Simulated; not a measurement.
# Molecular dynamics, with input and output: AlPH₆ (part 1 of 3)

The run: molecular dynamics of AlPH₆. Method and program: RKS r2SCAN/def2-SVPD.

It belongs to a series of runs on one base structure; here: dynamics from the highest image of the converged band. Figures and captions count atoms from 1; the log counts them from 0 in places.

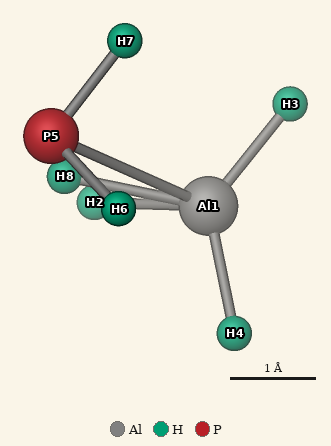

Fig. 1: The structure as given in the input (ball-and-stick view, seen at an oblique angle; atoms are numbered from 1 in the order of the input). Sticks mark near contacts.

## The input
```yaml
crystal:
  periodic: [false, false, false]
  atoms:
    - { symbol: Al, position_ang: [0.043938, -0.307834, 0.024722] }
    - { symbol: H, position_ang: [-0.058709, 0.159771, 1.66134] }
    - { symbol: H, position_ang: [1.476514, 0.036071, -0.540417] }
    - { symbol: H, position_ang: [-1.388155, -0.167968, -0.62427] }
    - { symbol: P, position_ang: [0.131046, -2.672282, 1.186867] }
    - { symbol: H, position_ang: [-0.640777, -2.933805, 0.014351] }
    - { symbol: H, position_ang: [1.394847, -2.73649, 0.527901] }
    - { symbol: H, position_ang: [-0.011003, -0.955365, 1.635505] }
basis:
  gaussian: { orbitals: def2-SVPD }
hamiltonian:
  xc: r2scan
md:
  timestep: 0.5
  n_steps: 200
  ensemble: nve
  temperature: 300.0
  initial_velocities: maxwell_boltzmann
  seed: 4670
```

Machine: 4 threads of Arm Neoverse V2, 24 GiB of memory available, shared host.

Command:
```bash
dft run input.yaml --threads 4 --pin off --max-ram 5120MiB --backend cpu --events-out ev --progress --plain --runs-dir out
```

## The program's output
```
Engine: dft, aarch64-unknown-linux-gnu
Functional definition: r2SCAN
  parameter k0 = 0.174
  parameter k1 = 0.065
  parameter a1 = 4.9479
  exchange = r2scan_x(k0 = k0, k1 = k1, a1 = a1)
  correlation = r2scan_c
846 factors; their error is unknown
mean field evaluation 1: about -15974.3910 eV, gradient 1.3e1 eV
mean field evaluation 2: about -15974.9303 eV, gradient 5.9e0 eV
mean field evaluation 4: about -15975.0651 eV, gradient 3.4e-1 eV
mean field evaluation 8: about -15975.0239 eV, gradient 9.9e-3 eV
mean field -15975.02394688 eV, -587.0713017876 hartree, gradient 6.6e-6 eV, S^2 0.000000; 0 other end points of the search recorded, 0 dependent functions left out
the calculation of the forces begins
reference -15975.02396294 eV, -587.0713023780 hartree; 17, 17 occupied and 79, 79 virtual orbitals, 846 factors
md step     0: t =     0.00 fs  T =   300.0 K  F+E_penalty+E_count = -15975.02394688 eV  E_kin = 0.232668 eV  conserved = -15974.79127888 eV  (26 SCF iters)
these checks for a lower state are left out or cut short: starts, cluster_reference, orbital_swaps, neighbouring_geometries, increment
846 factors; their error is unknown
mean field evaluation 16: about -15975.0582 eV, gradient 1.9e0 eV
mean field -15975.01933938 eV, -587.0711324652 hartree, gradient 1.6e-5 eV, S^2 0.000000; 0 other end points of the search recorded, 0 dependent functions left out
the calculation of the forces begins
reference -15975.01935549 eV, -587.0711330572 hartree; 17, 17 occupied and 79, 79 virtual orbitals, 846 factors
md step     1: t =     0.50 fs  T =   294.1 K  F+E_penalty+E_count = -15975.01933938 eV  E_kin = 0.228128 eV  conserved = -15974.79121108 eV  (28 SCF iters)
[... from here on the SCF iterations and repeated set-up lines of each step are left out, up to the last step ...]
md step     2: t =     1.00 fs  T =   277.6 K  F+E_penalty+E_count = -15975.00638145 eV  E_kin = 0.215311 eV  conserved = -15974.79107065 eV  (29 SCF iters)
md step     3: t =     1.50 fs  T =   253.1 K  F+E_penalty+E_count = -15974.98721701 eV  E_kin = 0.196331 eV  conserved = -15974.79088575 eV  (29 SCF iters)
md step     4: t =     2.00 fs  T =   224.4 K  F+E_penalty+E_count = -15974.96472216 eV  E_kin = 0.174034 eV  conserved = -15974.79068785 eV  (28 SCF iters)
md step     5: t =     2.50 fs  T =   195.3 K  F+E_penalty+E_count = -15974.94200619 eV  E_kin = 0.151499 eV  conserved = -15974.79050734 eV  (29 SCF iters)
md step     6: t =     3.00 fs  T =   169.6 K  F+E_penalty+E_count = -15974.92192661 eV  E_kin = 0.131557 eV  conserved = -15974.79036920 eV  (29 SCF iters)
md step     7: t =     3.50 fs  T =   150.1 K  F+E_penalty+E_count = -15974.90668827 eV  E_kin = 0.116399 eV  conserved = -15974.79028951 eV  (27 SCF iters)
md step     8: t =     4.00 fs  T =   138.4 K  F+E_penalty+E_count = -15974.89758297 eV  E_kin = 0.107309 eV  conserved = -15974.79027358 eV  (28 SCF iters)
md step     9: t =     4.50 fs  T =   134.8 K  F+E_penalty+E_count = -15974.89489977 eV  E_kin = 0.104584 eV  conserved = -15974.79031613 eV  (28 SCF iters)
md step    10: t =     5.00 fs  T =   138.7 K  F+E_penalty+E_count = -15974.89800175 eV  E_kin = 0.107598 eV  conserved = -15974.79040374 eV  (28 SCF iters)
md step    11: t =     5.50 fs  T =   148.3 K  F+E_penalty+E_count = -15974.90553280 eV  E_kin = 0.115014 eV  conserved = -15974.79051896 eV  (29 SCF iters)
md step    12: t =     6.00 fs  T =   161.2 K  F+E_penalty+E_count = -15974.91569929 eV  E_kin = 0.125057 eV  conserved = -15974.79064212 eV  (28 SCF iters)
md step    13: t =     6.50 fs  T =   175.1 K  F+E_penalty+E_count = -15974.92658132 eV  E_kin = 0.135826 eV  conserved = -15974.79075488 eV  (28 SCF iters)
md step    14: t =     7.00 fs  T =   187.7 K  F+E_penalty+E_count = -15974.93643242 eV  E_kin = 0.145592 eV  conserved = -15974.79084056 eV  (29 SCF iters)
md step    15: t =     7.50 fs  T =   197.4 K  F+E_penalty+E_count = -15974.94394694 eV  E_kin = 0.153061 eV  conserved = -15974.79088601 eV  (28 SCF iters)
md step    16: t =     8.00 fs  T =   203.2 K  F+E_penalty+E_count = -15974.94846967 eV  E_kin = 0.157587 eV  conserved = -15974.79088306 eV  (29 SCF iters)
md step    17: t =     8.50 fs  T =   205.4 K  F+E_penalty+E_count = -15974.95011831 eV  E_kin = 0.159287 eV  conserved = -15974.79083135 eV  (29 SCF iters)
md step    18: t =     9.00 fs  T =   205.1 K  F+E_penalty+E_count = -15974.94978043 eV  E_kin = 0.159040 eV  conserved = -15974.79074060 eV  (26 SCF iters)
md step    19: t =     9.50 fs  T =   204.1 K  F+E_penalty+E_count = -15974.94895033 eV  E_kin = 0.158320 eV  conserved = -15974.79063062 eV  (29 SCF iters)
md step    20: t =    10.00 fs  T =   204.9 K  F+E_penalty+E_count = -15974.94941120 eV  E_kin = 0.158884 eV  conserved = -15974.79052751 eV  (28 SCF iters)
md step    21: t =    10.50 fs  T =   209.4 K  F+E_penalty+E_count = -15974.95282987 eV  E_kin = 0.162375 eV  conserved = -15974.79045493 eV  (29 SCF iters)
md step    22: t =    11.00 fs  T =   219.1 K  F+E_penalty+E_count = -15974.96038370 eV  E_kin = 0.169956 eV  conserved = -15974.79042721 eV  (29 SCF iters)
md step    23: t =    11.50 fs  T =   234.8 K  F+E_penalty+E_count = -15974.97253819 eV  E_kin = 0.182094 eV  conserved = -15974.79044441 eV  (29 SCF iters)
md step    24: t =    12.00 fs  T =   256.0 K  F+E_penalty+E_count = -15974.98904098 eV  E_kin = 0.198547 eV  conserved = -15974.79049387 eV  (28 SCF iters)
md step    25: t =    12.50 fs  T =   281.8 K  F+E_penalty+E_count = -15975.00910741 eV  E_kin = 0.218549 eV  conserved = -15974.79055868 eV  (28 SCF iters)
md step    26: t =    13.00 fs  T =   310.8 K  F+E_penalty+E_count = -15975.03169723 eV  E_kin = 0.241076 eV  conserved = -15974.79062127 eV  (28 SCF iters)
md step    27: t =    13.50 fs  T =   341.8 K  F+E_penalty+E_count = -15975.05578765 eV  E_kin = 0.265118 eV  conserved = -15974.79066996 eV  (29 SCF iters)
md step    28: t =    14.00 fs  T =   373.7 K  F+E_penalty+E_count = -15975.08056406 eV  E_kin = 0.289864 eV  conserved = -15974.79069997 eV  (29 SCF iters)
md step    29: t =    14.50 fs  T =   405.9 K  F+E_penalty+E_count = -15975.10550911 eV  E_kin = 0.314797 eV  conserved = -15974.79071247 eV  (28 SCF iters)
md step    30: t =    15.00 fs  T =   438.0 K  F+E_penalty+E_count = -15975.13039883 eV  E_kin = 0.339687 eV  conserved = -15974.79071188 eV  (28 SCF iters)
md step    31: t =    15.50 fs  T =   470.0 K  F+E_penalty+E_count = -15975.15523111 eV  E_kin = 0.364525 eV  conserved = -15974.79070658 eV  (27 SCF iters)
md step    32: t =    16.00 fs  T =   502.1 K  F+E_penalty+E_count = -15975.18010957 eV  E_kin = 0.389406 eV  conserved = -15974.79070363 eV  (28 SCF iters)
md step    33: t =    16.50 fs  T =   534.4 K  F+E_penalty+E_count = -15975.20514222 eV  E_kin = 0.414438 eV  conserved = -15974.79070464 eV  (27 SCF iters)
md step    34: t =    17.00 fs  T =   567.0 K  F+E_penalty+E_count = -15975.23042297 eV  E_kin = 0.439721 eV  conserved = -15974.79070199 eV  (28 SCF iters)
md step    35: t =    17.50 fs  T =   600.2 K  F+E_penalty+E_count = -15975.25614262 eV  E_kin = 0.465461 eV  conserved = -15974.79068167 eV  (27 SCF iters)
md step    36: t =    18.00 fs  T =   634.6 K  F+E_penalty+E_count = -15975.28277136 eV  E_kin = 0.492134 eV  conserved = -15974.79063736 eV  (28 SCF iters)
md step    37: t =    18.50 fs  T =   671.2 K  F+E_penalty+E_count = -15975.31110668 eV  E_kin = 0.520518 eV  conserved = -15974.79058824 eV  (27 SCF iters)
md step    38: t =    19.00 fs  T =   710.9 K  F+E_penalty+E_count = -15975.34194179 eV  E_kin = 0.551359 eV  conserved = -15974.79058235 eV  (28 SCF iters)
md step    39: t =    19.50 fs  T =   753.9 K  F+E_penalty+E_count = -15975.37535255 eV  E_kin = 0.584688 eV  conserved = -15974.79066466 eV  (29 SCF iters)
md step    40: t =    20.00 fs  T =   798.4 K  F+E_penalty+E_count = -15975.41006217 eV  E_kin = 0.619227 eV  conserved = -15974.79083500 eV  (28 SCF iters)
md step    41: t =    20.50 fs  T =   841.3 K  F+E_penalty+E_count = -15975.44349575 eV  E_kin = 0.652464 eV  conserved = -15974.79103190 eV  (29 SCF iters)
md step    42: t =    21.00 fs  T =   878.8 K  F+E_penalty+E_count = -15975.47272661 eV  E_kin = 0.681559 eV  conserved = -15974.79116727 eV  (29 SCF iters)
md step    43: t =    21.50 fs  T =   908.5 K  F+E_penalty+E_count = -15975.49580558 eV  E_kin = 0.704625 eV  conserved = -15974.79118061 eV  (28 SCF iters)
md step    44: t =    22.00 fs  T =   930.5 K  F+E_penalty+E_count = -15975.51268642 eV  E_kin = 0.721621 eV  conserved = -15974.79106533 eV  (28 SCF iters)
md step    45: t =    22.50 fs  T =   947.0 K  F+E_penalty+E_count = -15975.52531934 eV  E_kin = 0.734454 eV  conserved = -15974.79086527 eV  (29 SCF iters)
md step    46: t =    23.00 fs  T =   962.3 K  F+E_penalty+E_count = -15975.53696447 eV  E_kin = 0.746313 eV  conserved = -15974.79065112 eV  (29 SCF iters)
md step    47: t =    23.50 fs  T =   980.7 K  F+E_penalty+E_count = -15975.55106674 eV  E_kin = 0.760569 eV  conserved = -15974.79049814 eV  (29 SCF iters)
md step    48: t =    24.00 fs  T =  1005.2 K  F+E_penalty+E_count = -15975.57006335 eV  E_kin = 0.779598 eV  conserved = -15974.79046520 eV  (28 SCF iters)
md step    49: t =    24.50 fs  T =  1036.5 K  F+E_penalty+E_count = -15975.59446205 eV  E_kin = 0.803886 eV  conserved = -15974.79057615 eV  (27 SCF iters)
md step    50: t =    25.00 fs  T =  1072.4 K  F+E_penalty+E_count = -15975.62249802 eV  E_kin = 0.831696 eV  conserved = -15974.79080157 eV  (28 SCF iters)
md step    51: t =    25.50 fs  T =  1108.3 K  F+E_penalty+E_count = -15975.65062649 eV  E_kin = 0.859571 eV  conserved = -15974.79105564 eV  (28 SCF iters)
md step    52: t =    26.00 fs  T =  1139.4 K  F+E_penalty+E_count = -15975.67486556 eV  E_kin = 0.883640 eV  conserved = -15974.79122575 eV  (27 SCF iters)
md step    53: t =    26.50 fs  T =  1162.1 K  F+E_penalty+E_count = -15975.69249792 eV  E_kin = 0.901258 eV  conserved = -15974.79123979 eV  (29 SCF iters)
md step    54: t =    27.00 fs  T =  1175.9 K  F+E_penalty+E_count = -15975.70311856 eV  E_kin = 0.911987 eV  conserved = -15974.79113151 eV  (28 SCF iters)
md step    55: t =    27.50 fs  T =  1182.5 K  F+E_penalty+E_count = -15975.70811848 eV  E_kin = 0.917091 eV  conserved = -15974.79102713 eV  (29 SCF iters)
md step    56: t =    28.00 fs  T =  1183.4 K  F+E_penalty+E_count = -15975.70886455 eV  E_kin = 0.917834 eV  conserved = -15974.79103011 eV  (28 SCF iters)
md step    57: t =    28.50 fs  T =  1178.7 K  F+E_penalty+E_count = -15975.70523092 eV  E_kin = 0.914117 eV  conserved = -15974.79111385 eV  (27 SCF iters)
md step    58: t =    29.00 fs  T =  1166.7 K  F+E_penalty+E_count = -15975.69599043 eV  E_kin = 0.904840 eV  conserved = -15974.79115039 eV  (27 SCF iters)
md step    59: t =    29.50 fs  T =  1147.1 K  F+E_penalty+E_count = -15975.68067168 eV  E_kin = 0.889633 eV  conserved = -15974.79103844 eV  (28 SCF iters)
md step    60: t =    30.00 fs  T =  1122.1 K  F+E_penalty+E_count = -15975.66105254 eV  E_kin = 0.870265 eV  conserved = -15974.79078723 eV  (28 SCF iters)
md step    61: t =    30.50 fs  T =  1096.7 K  F+E_penalty+E_count = -15975.64105331 eV  E_kin = 0.850561 eV  conserved = -15974.79049249 eV  (28 SCF iters)
md step    62: t =    31.00 fs  T =  1076.7 K  F+E_penalty+E_count = -15975.62528807 eV  E_kin = 0.835019 eV  conserved = -15974.79026953 eV  (29 SCF iters)
md step    63: t =    31.50 fs  T =  1066.4 K  F+E_penalty+E_count = -15975.61726164 eV  E_kin = 0.827061 eV  conserved = -15974.79020085 eV  (28 SCF iters)
md step    64: t =    32.00 fs  T =  1067.3 K  F+E_penalty+E_count = -15975.61804609 eV  E_kin = 0.827733 eV  conserved = -15974.79031352 eV  (28 SCF iters)
md step    65: t =    32.50 fs  T =  1077.0 K  F+E_penalty+E_count = -15975.62584144 eV  E_kin = 0.835268 eV  conserved = -15974.79057301 eV  (28 SCF iters)
md step    66: t =    33.00 fs  T =  1090.4 K  F+E_penalty+E_count = -15975.63653056 eV  E_kin = 0.845642 eV  conserved = -15974.79088817 eV  (28 SCF iters)
md step    67: t =    33.50 fs  T =  1101.1 K  F+E_penalty+E_count = -15975.64513959 eV  E_kin = 0.854007 eV  conserved = -15974.79113217 eV  (28 SCF iters)
md step    68: t =    34.00 fs  T =  1104.5 K  F+E_penalty+E_count = -15975.64782332 eV  E_kin = 0.856627 eV  conserved = -15974.79119594 eV  (28 SCF iters)
md step    69: t =    34.50 fs  T =  1099.1 K  F+E_penalty+E_count = -15975.64351264 eV  E_kin = 0.852446 eV  conserved = -15974.79106639 eV  (28 SCF iters)
md step    70: t =    35.00 fs  T =  1087.2 K  F+E_penalty+E_count = -15975.63407112 eV  E_kin = 0.843208 eV  conserved = -15974.79086312 eV  (28 SCF iters)
md step    71: t =    35.50 fs  T =  1072.4 K  F+E_penalty+E_count = -15975.62250174 eV  E_kin = 0.831747 eV  conserved = -15974.79075521 eV  (29 SCF iters)
md step    72: t =    36.00 fs  T =  1056.9 K  F+E_penalty+E_count = -15975.61048489 eV  E_kin = 0.819684 eV  conserved = -15974.79080043 eV  (28 SCF iters)
md step    73: t =    36.50 fs  T =  1040.1 K  F+E_penalty+E_count = -15975.59753307 eV  E_kin = 0.806643 eV  conserved = -15974.79088972 eV  (28 SCF iters)
md step    74: t =    37.00 fs  T =  1020.8 K  F+E_penalty+E_count = -15975.58254227 eV  E_kin = 0.791674 eV  conserved = -15974.79086816 eV  (28 SCF iters)
md step    75: t =    37.50 fs  T =   999.7 K  F+E_penalty+E_count = -15975.56604399 eV  E_kin = 0.775361 eV  conserved = -15974.79068259 eV  (28 SCF iters)
md step    76: t =    38.00 fs  T =   980.7 K  F+E_penalty+E_count = -15975.55101649 eV  E_kin = 0.760607 eV  conserved = -15974.79040956 eV  (29 SCF iters)
md step    77: t =    38.50 fs  T =   969.1 K  F+E_penalty+E_count = -15975.54176680 eV  E_kin = 0.751585 eV  conserved = -15974.79018181 eV  (26 SCF iters)
md step    78: t =    39.00 fs  T =   969.4 K  F+E_penalty+E_count = -15975.54189839 eV  E_kin = 0.751790 eV  conserved = -15974.79010877 eV  (29 SCF iters)
md step    79: t =    39.50 fs  T =   983.0 K  F+E_penalty+E_count = -15975.55258660 eV  E_kin = 0.762352 eV  conserved = -15974.79023411 eV  (29 SCF iters)
md step    80: t =    40.00 fs  T =  1007.5 K  F+E_penalty+E_count = -15975.57186586 eV  E_kin = 0.781338 eV  conserved = -15974.79052770 eV  (29 SCF iters)
md step    81: t =    40.50 fs  T =  1036.9 K  F+E_penalty+E_count = -15975.59509881 eV  E_kin = 0.804204 eV  conserved = -15974.79089509 eV  (28 SCF iters)
md step    82: t =    41.00 fs  T =  1064.1 K  F+E_penalty+E_count = -15975.61648188 eV  E_kin = 0.825280 eV  conserved = -15974.79120139 eV  (28 SCF iters)
md step    83: t =    41.50 fs  T =  1082.9 K  F+E_penalty+E_count = -15975.63118278 eV  E_kin = 0.839865 eV  conserved = -15974.79131774 eV  (28 SCF iters)
md step    84: t =    42.00 fs  T =  1091.0 K  F+E_penalty+E_count = -15975.63733189 eV  E_kin = 0.846137 eV  conserved = -15974.79119532 eV  (28 SCF iters)
md step    85: t =    42.50 fs  T =  1090.5 K  F+E_penalty+E_count = -15975.63670196 eV  E_kin = 0.845769 eV  conserved = -15974.79093302 eV  (28 SCF iters)
md step    86: t =    43.00 fs  T =  1086.3 K  F+E_penalty+E_count = -15975.63319082 eV  E_kin = 0.842461 eV  conserved = -15974.79072982 eV  (28 SCF iters)
md step    87: t =    43.50 fs  T =  1082.0 K  F+E_penalty+E_count = -15975.62987283 eV  E_kin = 0.839153 eV  conserved = -15974.79072027 eV  (28 SCF iters)
md step    88: t =    44.00 fs  T =  1078.2 K  F+E_penalty+E_count = -15975.62702723 eV  E_kin = 0.836176 eV  conserved = -15974.79085123 eV  (29 SCF iters)
md step    89: t =    44.50 fs  T =  1072.7 K  F+E_penalty+E_count = -15975.62287565 eV  E_kin = 0.831923 eV  conserved = -15974.79095301 eV  (29 SCF iters)
md step    90: t =    45.00 fs  T =  1063.9 K  F+E_penalty+E_count = -15975.61603471 eV  E_kin = 0.825123 eV  conserved = -15974.79091130 eV  (29 SCF iters)
```

The r2SCAN/def2-SVPD dynamics run behind this (8 atoms in its input) took 3.2 min of wall time on 4 threads of Arm Neoverse V2. The machine was shared, and the program was a development build.
